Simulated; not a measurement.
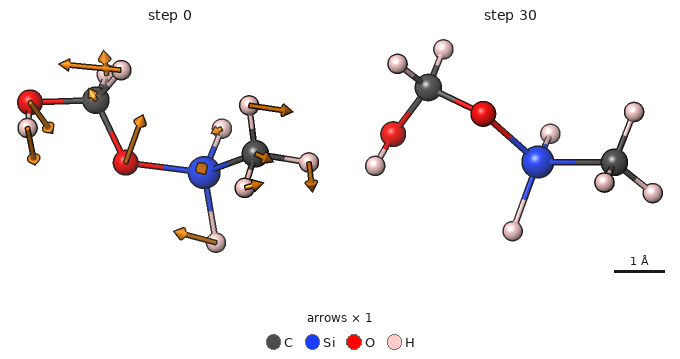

The structure of C$_{2}$H$_{8}$O$_{2}$Si (coarse preliminary run) before (left) and after (right) a relaxation, at one scale. The orange arrows give the displacements, at their true length.

The picture is a ball-and-stick view, seen from a free direction.

The start comes from a force field.

All numbers below come from RKS PBE-D4/def2-SVP. Set-up: force threshold 0.03 eV/Å; at most 200 steps.

**Summarise the run.**

The energy falls by 0.467 eV in 29 accepted moves (30 points after the start). The largest force component goes from 3 to 0.03 eV/Å. The line search rejected the trial step at point 21 of the run, counted from 0. The largest move after the best rigid fit is that of an O atom, 1.36 Å. By element the largest moves are O 1.36 Å, H 1.31 Å, C 0.45 Å, Si 0.41 Å. Among the contacts that change: C–H 1.037 → 1.108 Å, O–Si 1.642 → 1.700 Å, C–O 1.354 → 1.403 Å, H–Si 1.461 → 1.508 Å. Among the angles between lasting bonds that change: C–O–H 100.2° → 107.3°, C–Si–O 111.5° → 105.9°, Si–C–H 106.4° → 110.4°. Among other motions, groups turn about C–O by about 125°, O–Si by about 85°.

Run time: the run behind this (13 atoms in its input) took 32 s (wall time) on 4 threads of Arm Neoverse V2. Command: `dft run in.yaml --threads 4 --pin off --events-out ev --progress --plain --max-ram 10444MiB`. The host was shared with other jobs. The program was a development build.
